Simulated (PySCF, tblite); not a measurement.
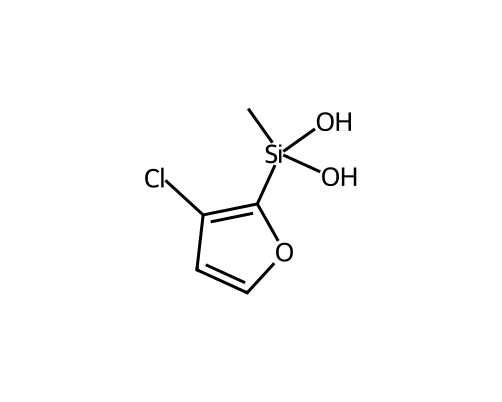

Give its SMILES.

Answer. C[Si](O)(O)c1occc1Cl

What is the molecular formula?

Answer. C5H7ClO3Si.

An optimisation with GFN2-xTB gave a structure of which point group?

Answer. C1. Other conformers may differ.

More results for the same structure follow; atom numbers are the same in all pictures, views and colours differ. Computed geometry: GFN2-xTB optimisation. A GFN2-xTB frequency run at this geometry shows a minimum.

### Bond orders

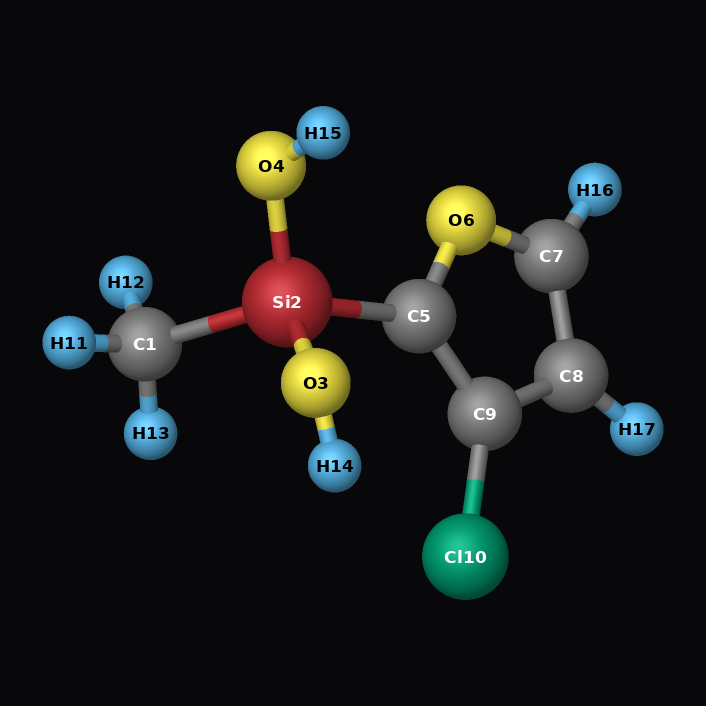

Every bond is drawn as one stick. A GFN2-xTB frequency run at this geometry shows a minimum. Level of theory: PBE0/pcSseg-1 (PySCF 2.14.0).

Which bond between heavy atoms has the lowest Mayer bond order?

Answer. Si2–C5, 0.76, at 1.892 Å.

List the Mayer bond orders of C1–Si2, Si2–O3, Si2–O4, Si2–C5, C5–O6, C5–C9, O6–C7, C7–C8, C8–C9, C9–Cl10 (bonds between heavy atoms, one of each equivalent set).

| bond | Mayer order | length (Å) |
| --- | --- | --- |
| C1–Si2 | 0.94 | 1.894 |
| Si2–O3 | 1.06 | 1.633 |
| Si2–O4 | 1.09 | 1.617 |
| Si2–C5 | 0.76 | 1.892 |
| C5–O6 | 1.00 | 1.351 |
| C5–C9 | 1.47 | 1.373 |
| O6–C7 | 1.11 | 1.338 |
| C7–C8 | 1.58 | 1.362 |
| C8–C9 | 1.23 | 1.414 |
| C9–Cl10 | 1.04 | 1.711 |

### Electronic properties

A GFN2-xTB frequency run at this geometry shows a minimum. Properties computed with PBE0/pcSseg-1, gas phase (PySCF 2.14.0).

Computed properties:

- dipole moment: 1.64 D
- HOMO energy (Kohn–Sham orbital): −6.86 eV
- LUMO energy (Kohn–Sham orbital): −0.37 eV
- HOMO–LUMO gap: 6.50 eV

### Ring current

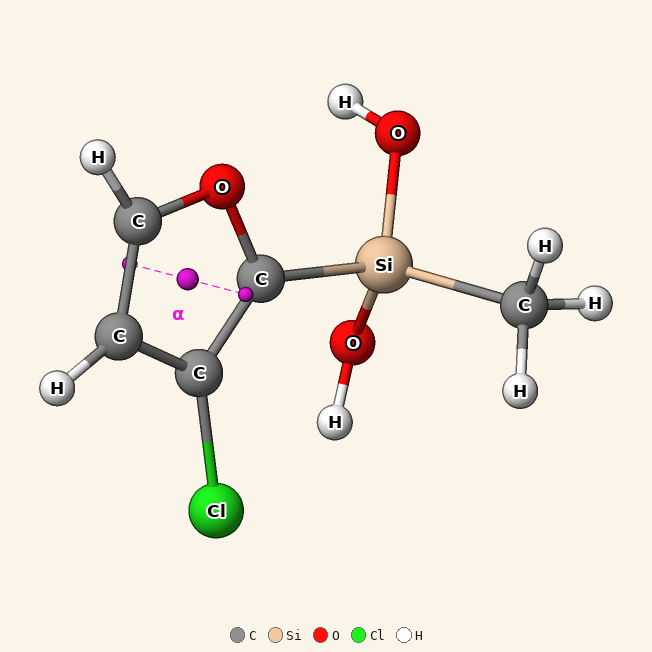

The small points mark where nucleus-independent chemical shifts (NICS) were computed: at the centre of each lettered ring and 1 Å above and below it. A GFN2-xTB frequency run at this geometry shows a minimum. Method: GIAO PBE0/pcSseg-1 NMR shielding, non-relativistic, gas phase (PySCF 2.14.0).

Give NICS(0), NICS(1) and the out-of-plane component NICS(1)zz for each ring (means of the two sides).

| ring | members | NICS(0) | NICS(1) | NICS(1)zz |
| --- | --- | --- | --- | --- |
| α | C4O | −12.6 | −10.5 | −25.5 |

Values in ppm.

What do the values say about the ring currents?

Answer. Ring α: diatropic, as in an aromatic ring. NICS is one index among several.

### Charges

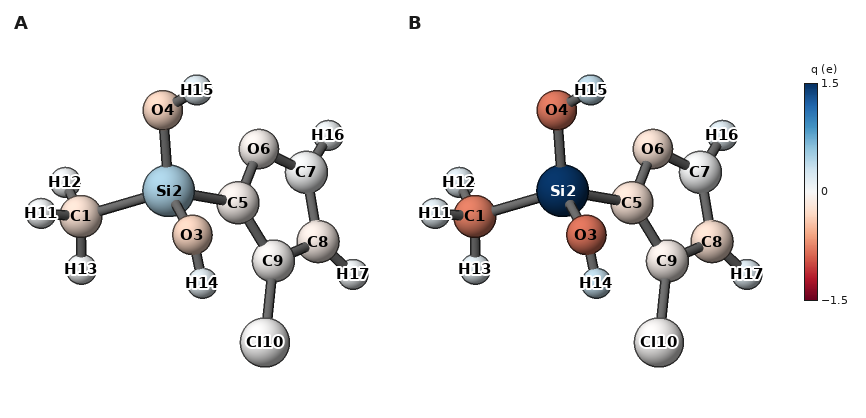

Atomic charges of one calculation by 2 schemes, on one colour scale. A GFN2-xTB frequency run at this geometry shows a minimum. Computed with PBE0/pcSseg-1 (PySCF 2.14.0).

The schemes are Hirshfeld, IAO. Which panel shows which?

Answer. A Hirshfeld, B IAO.

List the charges (e), one line for each set of equivalent atoms.

```csv
atom,Hirshfeld,IAO
C1,−0.22,−0.76
Si2,0.48,1.46
O3,−0.32,−0.80
O4,−0.30,−0.79
C5,−0.07,−0.19
O6,−0.05,−0.21
C7,0.02,0.02
C8,−0.10,−0.23
C9,−0.03,−0.08
Cl10,−0.01,−0.01
H11,0.05,0.16
H12,0.05,0.17
H13,0.04,0.16
H14,0.16,0.37
H15,0.18,0.37
H16,0.07,0.18
H17,0.06,0.18
```

The geometry is semi-empirical. Around Si such bond lengths and angles can be off by a tenth of an ångström or more and by several degrees, and values that hang on the shape move with them.

Wall times with 17 atoms in the input: PBE0/pcSseg-1 NMR shielding in PySCF, 80 s, on one thread of Arm Neoverse N1. Time covers all that its run computed. The hosts were shared with other jobs.
